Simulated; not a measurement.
# FeCuC6N6: from a guess to a relaxed structure, part 3 of 3

The task: take a trial cell of FeCuC6N6 to zero force and stress.

DFT PBE, scalar-relativistic, plane waves, PAW. The steps go on from the part before.

## (4) Relaxation on the finer mesh

The end of the coarse run is made exact in the group found at a tolerance of 0.06 Å and reduced to its primitive cell.

The input, input.yaml:

```yaml
crystal:
  lattice:
    - [0.0, 5.0926010399, 5.0926010399]
    - [5.0926010399, 0.0, 5.0926010399]
    - [5.0926010399, 5.0926010399, 0.0]
  atoms:
    - { symbol: Fe, position: [0.5, 0.5, 0.5], spin: 0.88 }
    - { symbol: Cu, position: [0.0, 0.0, 0.0], spin: 0.87 }
    - { symbol: C, position: [0.8008223116, 0.1991776884, 0.1991776884] }
    - { symbol: C, position: [0.1991776884, 0.8008223116, 0.1991776884] }
    - { symbol: C, position: [0.1991776884, 0.1991776884, 0.8008223116] }
    - { symbol: C, position: [0.1991776884, 0.8008223116, 0.8008223116] }
    - { symbol: C, position: [0.8008223116, 0.1991776884, 0.8008223116] }
    - { symbol: C, position: [0.8008223116, 0.8008223116, 0.1991776884] }
    - { symbol: "N", position: [0.6865476104, 0.3134523896, 0.3134523896] }
    - { symbol: "N", position: [0.3134523896, 0.6865476104, 0.3134523896] }
    - { symbol: "N", position: [0.3134523896, 0.3134523896, 0.6865476104] }
    - { symbol: "N", position: [0.3134523896, 0.6865476104, 0.6865476104] }
    - { symbol: "N", position: [0.6865476104, 0.3134523896, 0.6865476104] }
    - { symbol: "N", position: [0.6865476104, 0.6865476104, 0.3134523896] }
basis:
  ecutwfc: 420
kpoints:
  mp_grid: { grid: [6, 6, 6] }
hamiltonian:
  xc: pbe
scf:
  occupations: { method: gaussian, width: 0.1 }
output:
  forces: true
  stress: true
  eigenvalues: true
  populations: true
  write_density: true
  write_potential: true
  elf: true
  volumetric_format: npy
magnetization:
  spin_polarized: true
relax:
  adjacent_minimum: "off"
  f_tol: 0.01
  max_steps: 80
  cell: { stress_tol: 0.05 }
```

On the command line:

```console
$ dft run input.yaml --threads 1 --pin off --max-ram 2560MiB --backend cpu --events-out ev --progress --plain --runs-dir out
```

Standard output:

```text
Warning: RAYON_NUM_THREADS=1 ignored (pool sized by the plan → 1); use --threads N
Engine: dft, x86_64-unknown-linux-gnu
Pseudopotentials: kind: paw
Pseudopotential: Fe, paw, valence charge 16, recommended cutoff 420 eV (normal), Fe.paw
Pseudopotential: Cu, paw, valence charge 19, recommended cutoff 420 eV (normal), Cu.paw
Pseudopotential: C, paw, valence charge 4, recommended cutoff 420 eV (normal), C.paw
Pseudopotential: N, paw, valence charge 5, recommended cutoff 420 eV (normal), N.paw
Functional definition: PBE
  parameter kappa = 0.804
  parameter beta = 0.06672455060314922
  exchange = pbe_x(kappa = kappa, mu = beta*pi^2/3)
  correlation = pbe_c(beta = beta)
Crystal: 14 atoms, lattice volume = 264.149 Å³
Basis set: ecut = 420 eV, 5065 PW (Γ), exchange–correlation on 100×100×100 points (8 copies of the dense FFT grid, shifted against one another)
Bands: 60, of which v1, the nominal top of the filled ones, is band 45 counted from 1 (44 counted from 0)
Symmetry: 48 space group operations
Space group: Fm-3m (ITA 225), of the structure as read, at distance tolerance 6.4e-5 Å
Magnetic group: BNS 225.116 (UNI 1618), of the structure as read, at distance tolerance 6.4e-5 Å
k-points: 16 of 216
Non-local potential: Fe, projectors of the file, l = 0: 3, l = 1: 2, l = 2: 3, l = 3: 1
Non-local potential: Cu, projectors of the file, l = 0: 3, l = 1: 2, l = 2: 3, l = 3: 1
Non-local potential: C, projectors of the file, l = 0: 2, l = 1: 2, l = 2: 1
Non-local potential: N, projectors of the file, l = 0: 2, l = 1: 2, l = 2: 1
PAW form: soft (Blöchl's): semilocal exchange-correlation on the pseudo side does not see the compensation charge
PAW one-centre angular grid: Fe, 590 points (default); XC on 64 Gauss nodes
PAW one-centre angular grid: Cu, 590 points (default); XC on 64 Gauss nodes
PAW one-centre angular grid: C, 110 points (default); XC on 64 Gauss nodes
PAW one-centre angular grid: N, 110 points (default); XC on 64 Gauss nodes
Initial density: superposition of atomic densities (chi_scale 0.1, normalization cell, long waves kept (reshape's long-wave potential 0.17 eV rms))
Starting moments: Σ|m| = 1.75 μB on 2 of 14 sites
Initial wavefunctions: pseudopotential atomic-orbital guess
Functional: x = pbe(κ = 0.804, μ = 0.2195149727645171), c = pbe(β = 0.06672455060314922)
SCF iter   1: F=—  HF=-14910.267711 eV  |F-HF|=—  |Δ(HF+E_count)|=         —  Δρ=4.76e-2 (↑4.69e-2 ↓4.76e-2)  dr2=1.70e1  dr2_m=2.54e-1  M=1.509 μB ∫|m|=1.640 μB  β_m=0.30  ethr=3.10e-3  ⟨swp⟩=5.2  Hψ=7422  notcnv=0  defer=68
Mixer restart at iter 1: flushing history
preconditioner: auto → none  [metal: Δε(μ)=0.000 eV  Ē_g=11.231 eV  σ=0.100 eV  W_gap=0.00  n_scr=58 (ndim 8)  ℏωp=19.5 eV  f_vac=0.301  D(μ)=25.15/eV (n_scr^D=330)  sad-step TF]
SCF iter   2: F=—  HF=-14908.777307 eV  |F-HF|=—  |Δ(HF+E_count)|=    1.49e0  Δρ=3.60e-2 (↑3.60e-2 ↓3.09e-2)  dr2=8.42e0  dr2_m=4.20e-1  M=2.113 μB ∫|m|=2.216 μB  β_m=0.58  ethr=3.10e-3  ⟨swp⟩=2.6  Hψ=3522  notcnv=0  defer=266
SCF iter   3: F=—  HF=-14915.049521 eV  |F-HF|=—  |Δ(HF+E_count)|=    6.27e0  Δρ=1.30e-1 (↑1.30e-1 ↓1.11e-1)  dr2=1.59e2  dr2_m=5.07e-1  M=1.000 μB ∫|m|=1.180 μB  β_m=0.27  ethr=3.10e-3  ⟨swp⟩=4.0  Hψ=4059  notcnv=0  defer=254  recentre
SCF iter   4: F=—  HF=-14906.837605 eV  |F-HF|=—  |Δ(HF+E_count)|=    8.21e0  Δρ=2.46e-2 (↑2.46e-2 ↓1.01e-2)  dr2=2.51e0  dr2_m=2.91e-1  M=2.881 μB ∫|m|=3.023 μB  β_m=0.32  ethr=3.10e-3  ⟨swp⟩=3.7  Hψ=4719  notcnv=0  defer=327
SCF iter   5: F=—  HF=-14906.381446 eV  |F-HF|=—  |Δ(HF+E_count)|=   4.56e-1  Δρ=1.70e-2 (↑1.70e-2 ↓1.22e-2)  dr2=1.53e0  dr2_m=2.59e-1  M=2.993 μB ∫|m|=3.239 μB  β_m=0.29  ethr=2.82e-3  ⟨swp⟩=3.2  Hψ=3563  notcnv=0  defer=279
SCF iter   6: F=—  HF=-14906.343327 eV  |F-HF|=—  |Δ(HF+E_count)|=   3.81e-2  Δρ=9.58e-3 (↑9.58e-3 ↓3.61e-3)  dr2=2.50e-1  dr2_m=8.37e-2  M=2.913 μB ∫|m|=3.241 μB  β_m=0.63  ethr=1.72e-3  ⟨swp⟩=2.2  Hψ=2540  notcnv=0  defer=282
SCF iter   7: F=—  HF=-14906.388327 eV  |F-HF|=—  |Δ(HF+E_count)|=         —  Δρ=4.52e-3 (↑4.12e-3 ↓4.52e-3)  dr2=1.22e-1  dr2_m=2.10e-2  M=2.850 μB ∫|m|=3.281 μB  β_m=0.63  ethr=2.81e-4  ⟨swp⟩=2.0  Hψ=3248  notcnv=0  defer=282
Mixer restart at iter 7: flushing history
SCF iter   8: F=—  HF=-14906.413966 eV  |F-HF|=—  |Δ(HF+E_count)|=   2.56e-2  Δρ=6.55e-3 (↑6.55e-3 ↓4.94e-3)  dr2=3.81e-1  dr2_m=2.45e-2  M=2.652 μB ∫|m|=3.094 μB  β_m=0.36  ethr=1.38e-4  ⟨swp⟩=2.0  Hψ=3638  notcnv=0  defer=330  recentre
SCF iter   9: F=—  HF=-14906.369668 eV  |F-HF|=—  |Δ(HF+E_count)|=   4.43e-2  Δρ=3.41e-3 (↑3.41e-3 ↓9.88e-4)  dr2=5.47e-2  dr2_m=6.95e-3  M=2.911 μB ∫|m|=3.350 μB  β_m=0.37  ethr=1.38e-4  ⟨swp⟩=2.0  Hψ=3254  notcnv=0  defer=300
SCF iter  10: F=—  HF=-14906.366773 eV  |F-HF|=—  |Δ(HF+E_count)|=   2.89e-3  Δρ=2.96e-3 (↑9.79e-4 ↓2.96e-3)  dr2=2.54e-2  dr2_m=6.99e-3  M=2.741 μB ∫|m|=3.189 μB  β_m=0.32  ethr=6.14e-5  ⟨swp⟩=2.6  Hψ=3091  notcnv=0  defer=283
SCF iter  11: F=—  HF=-14906.365770 eV  |F-HF|=—  |Δ(HF+E_count)|=   1.00e-3  Δρ=9.52e-4 (↑2.57e-4 ↓9.52e-4)  dr2=1.79e-3  dr2_m=6.23e-4  M=2.808 μB ∫|m|=3.265 μB  β_m=0.27  ethr=2.85e-5  ⟨swp⟩=2.0  Hψ=2050  notcnv=0  defer=299
SCF iter  12: F=—  HF=-14906.365511 eV  |F-HF|=—  |Δ(HF+E_count)|=   2.59e-4  Δρ=2.54e-4 (↑2.05e-4 ↓2.54e-4)  dr2=7.59e-5  dr2_m=1.17e-4  M=2.825 μB ∫|m|=3.285 μB  β_m=0.53  ethr=2.02e-6  ⟨swp⟩=2.2  Hψ=2820  notcnv=0  defer=298
SCF iter  13: F=—  HF=-14906.365505 eV  |F-HF|=—  |Δ(HF+E_count)|=   5.81e-6  Δρ=6.94e-5 (↑6.94e-5 ↓6.30e-5)  dr2=9.57e-6  dr2_m=9.18e-6  M=2.823 μB ∫|m|=3.290 μB  β_m=0.57  ethr=8.53e-8  ⟨swp⟩=2.0  Hψ=2880  notcnv=0  defer=298
SCF iter  14: F=—  HF=-14906.365600 eV  |F-HF|=—  |Δ(HF+E_count)|=   9.51e-5  Δρ=3.46e-5 (↑3.46e-5 ↓3.26e-5)  dr2=9.68e-7  dr2_m=2.59e-6  M=2.823 μB ∫|m|=3.292 μB  β_m=0.72  ethr=1.08e-8  ⟨swp⟩=2.0  Hψ=2929  notcnv=0  defer=298
SCF iter  15: F=—  HF=-14906.365601 eV  |F-HF|=—  |Δ(HF+E_count)|=   1.36e-6  Δρ=1.70e-5 (↑1.51e-5 ↓1.70e-5)  dr2=1.05e-6  dr2_m=3.95e-7  M=2.824 μB ∫|m|=3.294 μB  β_m=0.76  ethr=1.09e-9  ⟨swp⟩=2.0  Hψ=3095  notcnv=0  defer=298
SCF iter  16: F=—  HF=-14906.365602 eV  |F-HF|=—  |Δ(HF+E_count)|=   5.16e-8  Δρ=2.82e-6 (↑1.83e-6 ↓2.82e-6)  dr2=4.77e-8  dr2_m=2.21e-9  M=2.823 μB ∫|m|=3.295 μB  β_m=0.80  ethr=1.09e-9  ⟨swp⟩=2.0  Hψ=2827  notcnv=0  defer=299
SCF iter  17: F=—  HF=-14906.365602 eV  |F-HF|=—  |Δ(HF+E_count)|=  8.79e-10  Δρ=2.67e-6 (↑1.58e-6 ↓2.67e-6)  dr2=3.93e-8  dr2_m=3.38e-9  M=2.823 μB ∫|m|=3.295 μB  β_m=0.70  ethr=5.36e-11  ⟨swp⟩=2.0  Hψ=3296  notcnv=0  defer=298
SCF iter  18: F=—  HF=-14906.365602 eV  |F-HF|=—  |Δ(HF+E_count)|=   3.22e-9  Δρ=5.23e-6 (↑3.27e-6 ↓5.23e-6)  dr2=1.75e-7  dr2_m=1.74e-8  M=2.823 μB ∫|m|=3.295 μB  β_m=0.76  ethr=4.42e-11  ⟨swp⟩=1.4  Hψ=1942  notcnv=0  defer=298
SCF iter  19: F=-14906.365601 eV  HF=-14906.365602 eV  |F-HF|=9.44e-9  |Δ(HF+E_count)|=   4.63e-9  Δρ=1.37e-6 (↑7.99e-7 ↓1.37e-6)  dr2=9.96e-9  dr2_m=9.87e-10  M=2.823 μB ∫|m|=3.295 μB  ethr=4.42e-11  ⟨swp⟩=12.9  Hψ=13090  notcnv=0
SCF 1 converged in 19 iterations: F = -14906.365601 eV  dr2 = 9.96e-9
relax step   1: F+E_penalty+E_count = -14906.36560149 eV  Δ(F+E_penalty+E_count) = +0.000e0 eV  max|allowed force component| = 1.913e-2 eV/Å  Δτ_max = 0.0000 Å  P = -0.030 GPa  Ω = 264.149 Å³  (19 SCF iters, dr2 threshold 1.00e-7 eV, accepted)
[... 18 lines left out ...]
relax step   2: F+E_penalty+E_count = -14906.36569221 eV  Δ(F+E_penalty+E_count) = -9.072e-5 eV  max|allowed force component| = 7.392e-3 eV/Å  Δτ_max = 0.0004 Å  P = -0.006 GPa  Ω = 264.127 Å³  energy of the carried Pulay correction = +4.812e-5 eV  (11 SCF iters, dr2 threshold 2.29e-8 eV, accepted)
[... 10 lines left out ...]
relax step   3: F+E_penalty+E_count = -14906.36569221 eV  Δ(F+E_penalty+E_count) = -4.366e-10 eV  max|allowed force component| = 7.391e-3 eV/Å  Δτ_max = 0.0000 Å  P = -0.006 GPa  Ω = 264.127 Å³  stress off target by 6.19e-3 GPa  SCF on the basis re-selected at this cell (its energy is not comparable with the rows above)  (5 SCF iters)
basis re-selected at this cell: Δ(F+E_penalty+E_count) = -4.366e-10 eV, ΔP = -0.000 GPa vs the last step (what re-selecting the basis moved, of the pressure what is left beyond the Pulay correction that the steps carried, after the strain that the cell walked since its last selection, with what the two solves' SCF thresholds leave and, on support functions, any second-order correction that the steps lacked; it is no measure of the basis error at this ecutwfc). This SCF's stress stands 6.19e-3 GPa from its target on what of the cell is left free (relax.cell.stress_tol is 5.00e-2 GPa) and its largest allowed force component is 7.39e-3 eV/Å (relax.f_tol is 1.00e-2 eV/Å): within both
WARN: The output density's exchange-correlation potential varies sharply where the density is thin. Do not read a vacuum level from v_tot or v_xc, or from such a field of the output density. On a cell that repeats whose density bears no net charge and no dipole along the vacuum's axis use v_es (v_loc + v_h of the components); under efield.dipole_correction with no amplitude use v_es + v_field, which holds any external_charges[].barrier, or the levels of the report's work_function block, which leave it out; under a non-zero efield.amplitude the vacuum is tilted and has no level; on a cell that repeats and bears such a dipole with no correction it is tilted too, and efield.dipole_correction with no amplitude gives each side of its ramp a level where efield: is served; in a cell that repeats whose density bears a net charge (total_charge, or a fill off its count) it is curved and has none; of a slab under crystal.periodic whose density bears no net charge use v_es, which has a level on each side, short of where the two are joined; of another it falls or rises all the way out and has none; of a slab beside external_charges read slab_vacuum_level instead, which it has where they leave it neutral. The grid or the basis barely resolves most such structure, and the values can differ between equally converged runs; as a rule a tighter scf.convergence.dr2_threshold does not remove it. Where the density itself ripples (under the LDA too) a higher basis.ecutwfc lessens it. The files hold the spikes' plane waves up to the density's cutoff. Files: v_tot_of_output_density and the like, and their columns of v_z.tsv (output.write_potential); v_xc_of_output_density and the like, and their columns of v_comp_z.tsv (output.write_potential_components). Measured: with its Gaussian average of σ = 0.25 Å subtracted twice, the exchange-correlation potential is over 0.1 eV at 1728 of the grid points where the equally averaged density (valence and model cores) is under 1e-3 e/Å³, and 1.99 eV at the most among them, at an averaged density of 2.0e-4 e/Å³. The input density's (outcome.potential() and, of a run that writes arrays, v_tot and v_xc) is over 0.1 eV, so measured, at 1728 points of its own thin density, 1.99 eV at the most. See output.write_potential in the manual, Limitations
SCF converged after 5 iterations
Magnetization: 2.8253 μB (45.9127 up, 43.0873 down)
Absolute magnetization: 3.2963 μB (∫|ρ↑−ρ↓|, with the PAW one-centre terms)
Spin contamination: 0.0163 ħ² per cell (⟨S²⟩ above its minimum at these occupations)
Per-site moments (μB) at R_I (Å): [(0.8012914956585961, 0.783587092063589), (0.7907418233804139, 0.8369824534866609), (0.06545689646717388, 0.48006985699278576), (0.06545689646717381, 0.48006985699278576), (0.06545689646717381, 0.4800698569927858), (0.06545689646717386, 0.48006985699278576), (0.06545689646717376, 0.48006985699278576), (0.06545689646717376, 0.48006985699278576), (-0.005504277917309681, 0.48006985699278576), (-0.005504277917309692, 0.48006985699278576), (-0.005504277917309708, 0.4800698569927858), (-0.005504277917309717, 0.48006985699278576), (-0.005504277917309738, 0.48006985699278576), (-0.00550427791730972, 0.48006985699278576)]
Free energy (F): -14906.365692 eV
Harris-Foulkes:  -14906.365692 eV  (|F-HF|=4.00e-11)
Internal energy: -14906.302786 eV  (E = F + TS)
E sigma→0 (E₀):  -14906.334239 eV
Entropy (-TS):   -0.062906 eV (-4.493 meV/atom)
Fermi energy:    0.205302 eV
--- Per-component energies (eV) ---
  E_band       = -1588.904251
  E_kinetic    = 1925.371545
  E_local      = -16405.733008  (includes V_loc(G=0)·N_el)
  E_nonlocal   = 1034.485619
  E_hartree    = 6885.204356
  E_xc         = -835.862119
  E_vxc        = -1054.060656  (∫ρ·V_xc dr)
  E_paw        = -4363.607089  (= ΣΔE_a)
  E_vpaw       = -859.378033  (= ΣTr[D̂ρ^β])
  E_aug_tail   = 0.001797  (compensation charges beyond the density's cutoff)
  E_ewald      = -3146.163886
  E_smearing   = -0.062906  (= −TS)
  E_closure    = -0.000000  (closes the sum)
  Σ components = -14906.365692   (vs F -14906.365692, Δ=0.00e0)
--- Forces (eV/Å), atoms counted from 1 ---
  atom   1  Fe     0.00000000    -0.00000000    -0.00000000
  atom   2  Cu    -0.00000000     0.00000000     0.00000000
  atom   3  C      0.00394561     0.00000000     0.00000000
  atom   4  C     -0.00000000     0.00394561    -0.00000000
  atom   5  C      0.00000000    -0.00000000     0.00394561
  atom   6  C     -0.00394561    -0.00000000    -0.00000000
  atom   7  C      0.00000000    -0.00394561    -0.00000000
  atom   8  C      0.00000000     0.00000000    -0.00394561
  atom   9  N      0.00739078     0.00000000     0.00000000
  atom  10  N      0.00000000     0.00739078     0.00000000
  atom  11  N     -0.00000000     0.00000000     0.00739078
  atom  12  N     -0.00739078     0.00000000    -0.00000000
  atom  13  N     -0.00000000    -0.00739078    -0.00000000
  atom  14  N      0.00000000    -0.00000000    -0.00739078
  max |Σ_I F_I| component: 1.79e-17 eV/Å
--- Stress (GPa, compression-positive) ---
       -0.006186      -0.000000      -0.000000
       -0.000000      -0.006186      -0.000000
       -0.000000      -0.000000      -0.006186
  P = ⅓ Tr σ = -0.0062 GPa (-0.062 kbar)
--- Band table (eV; the first three rows and the last of 32) ---
  k-point 0 ↑: bands = ["-114.4970", "-87.5910", "-71.7862", "-71.7862", "-71.7862", "-53.6206", "-53.6206", "-53.6206", "-17.3590", "-16.9964", "-16.9964", "-16.9964", "-16.9037", "-16.9037", "-9.0162", "-6.9397", "-6.9397", "-6.7141", "-6.5988", "-6.5988", "-6.5988", "-5.6651", "-5.6651", "-4.7168", "-4.7168", "-4.7168", "-3.7406", "-3.7406", "-3.7406", "-3.6510", "-3.6510", "-3.6510", "-2.7941", "-2.7941", "-2.7941", "-2.7836", "-2.7836", "-2.7836", "-2.1779", "-2.1779", "-2.1779", "-0.8363", "-0.8363", "-0.8363", "-0.1873", "-0.1873", "2.6892", "2.6892", "4.3666", "4.3666", "4.3666", "5.1477", "5.1477", "5.1477", "5.5728", "5.8972", "5.8972", "5.8972", "7.4594", "7.4594"]
[... 3 lines left out ...]
--- Relaxed structure (2 steps of the walk, 2 accepted, 1 SCFs on fresh bases) ---
  F+E_penalty+E_count = -14906.36569221 eV   max|allowed force component| = 7.391e-3 eV/Å   (the final SCF, on the basis selected at the relaxed cell)
  cell:  # Å, volume = 264.1269 Å³
    - [-1.5923037602798716e-35, 5.092459157680087, 5.092459157680087]
    - [5.092459157680087, -3.8215290246716924e-35, 5.092459157680087]
    - [5.092459157680087, 5.092459157680087, -1.5923037602798716e-35]
  atoms:
    - { symbol: Fe, position: [0.5, 0.5, 0.5] }
    - { symbol: Cu, position: [3.801741571430776e-22, -3.801741571430776e-22, 3.801741571430381e-22] }
    - { symbol: C, position: [0.8007791217108922, 0.1992208782891079, 0.19922087828910784] }
    - { symbol: C, position: [0.1992208782891079, 0.8007791217108922, 0.19922087828910784] }
    - { symbol: C, position: [0.1992208782891079, 0.1992208782891079, 0.8007791217108922] }
    - { symbol: C, position: [0.19922087828910784, 0.8007791217108922, 0.8007791217108922] }
    - { symbol: C, position: [0.8007791217108922, 0.19922087828910784, 0.8007791217108922] }
    - { symbol: C, position: [0.8007791217108922, 0.8007791217108922, 0.19922087828910784] }
    - { symbol: N, position: [0.6865115666960684, 0.31348843330393167, 0.3134884333039316] }
    - { symbol: N, position: [0.31348843330393167, 0.6865115666960684, 0.3134884333039316] }
    - { symbol: N, position: [0.31348843330393167, 0.31348843330393167, 0.6865115666960684] }
    - { symbol: N, position: [0.3134884333039316, 0.6865115666960684, 0.6865115666960684] }
    - { symbol: N, position: [0.6865115666960684, 0.3134884333039316, 0.6865115666960684] }
    - { symbol: N, position: [0.6865115666960684, 0.6865115666960684, 0.3134884333039316] }
--- Löwdin populations: 14 sites ---
  site symbol       q [e]    m [muB]
     0     Fe     15.1227     0.9093
     1     Cu     17.7805     0.5808
     2      C      4.0707     0.2547
     3      C      4.0707     0.2547
     4      C      4.0707     0.2547
     5      C      4.0707     0.2547
     6      C      4.0707     0.2547
     7      C      4.0707     0.2547
     8      N      5.1464    -0.0392
     9      N      5.1464    -0.0392
    10      N      5.1464    -0.0392
    11      N      5.1464    -0.0392
    12      N      5.1464    -0.0392
    13      N      5.1464    -0.0392
  spilling = 0.008921 (of n_electrons = 89.000000)
```

Run time: 53 s. Hardware: 1 thread of AMD EPYC 9R45 (Zen 5), shared host; peak memory 0.91 GiB.

The steps of the relaxation:

```csv
step,E - E(step 1) (eV/cell),largest force component (eV/Å),pressure (GPa),volume (Å³)
1,0.0000,0.0191,-0.03,264.15
2,-0.0001,0.0074,-0.01,264.13
3,-0.0001,0.0074,-0.01,264.13
```

Step 1 is the start. Step 3 repeats the geometry before it on a plane-wave basis chosen anew for that cell, so its energy need not be comparable with the rows above.

|  | before | after | change |
| --- | --- | --- | --- |
| a (Å) | 7.202 | 7.202 | 0.0 % |
| b (Å) | 7.202 | 7.202 | 0.0 % |
| c (Å) | 7.202 | 7.202 | 0.0 % |
| volume (Å³/atom) | 18.87 | 18.87 | 0.0 % |
| shortest distance (Å) | 1.164 | 1.164 | 0.0 % |
| space group (0.01 Å) | Fm-3m | Fm-3m | same |

The run keeps the 48 symmetry operations of the start, so it could not have lowered the symmetry.

Per atom:

```csv
atom,moment in the atom's sphere (μB),Löwdin electrons
Fe1,0.80,15.12
Cu2,0.79,17.78
C3,0.07,4.07
C4,0.07,4.07
C5,0.07,4.07
C6,0.07,4.07
C7,0.07,4.07
C8,0.07,4.07
N9,-0.01,5.15
N10,-0.01,5.15
N11,-0.01,5.15
N12,-0.01,5.15
N13,-0.01,5.15
N14,-0.01,5.15
```

The Löwdin counts miss 0.79 of the 89 electrons, which the atomic orbitals do not span, so they are no charges.

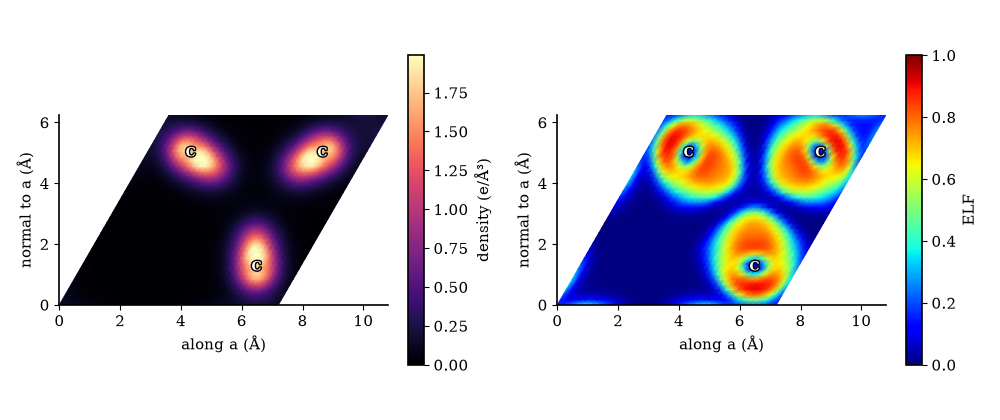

Density (left) and ELF (right) in a lattice plane of the grid's cell (edges 7.20 and 7.20 Å, at 0.199 of the third edge), which holds C. Only atoms in the plane are labelled; the density scale stops at 1.99 e/Å³. Both are smooth fields of the valence electrons: close to the nuclei they are not physical.

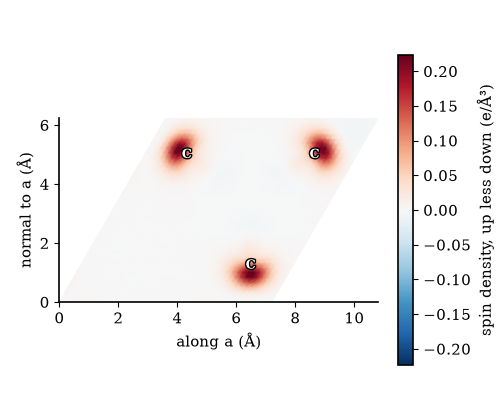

Spin density in a lattice plane of the grid's cell (edges 7.20 and 7.20 Å, at 0.199 of the third edge), which holds C.

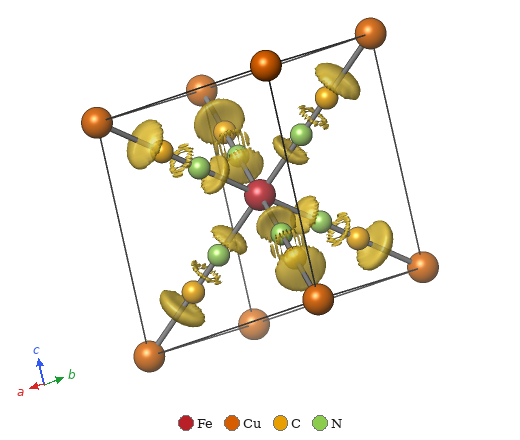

Surface of ELF = 0.85, drawn in one cell.

Maxima of ELF outside the ion cores: 0.94 on the C–Cu line, 0.7 Å from C; 0.91 on the N–Fe line, 0.7 Å from N; 0.86 between the atoms, 0.7 Å from N.

## (5) What came out

The summary covers parts 1 to 3. Changes of volume or cell count from the first structure of part 1.

```
                                                              quantity                                                                         value
                                symmetry at the end (tolerance 0.05 Å)                                                   space group Fm-3m (No. 225)
                                                     conventional cell  a = 10.185 Å, b = 10.185 Å, c = 10.185 Å, α = 90.00°, β = 90.00°, γ = 90.00°
                                                                volume                                                                 18.87 Å³/atom
energy over the elements (uncorrected; H, N, O, F and Cl as molecules)                                                                 +0.65 eV/atom
                                                       gap on the mesh                                                                  none (metal)
                                                          total moment                                                                  2.83 μB/cell
```

What this shows: The space group Fm-3m (No. 225) is kept, and the volume per atom shrinks by 1.4 % from the first guess. The formation energy is positive, so the separate elements lie lower. No finished test with a distortion of lower symmetry is shown, so the end may be a saddle point. Other magnetic orders were not searched.
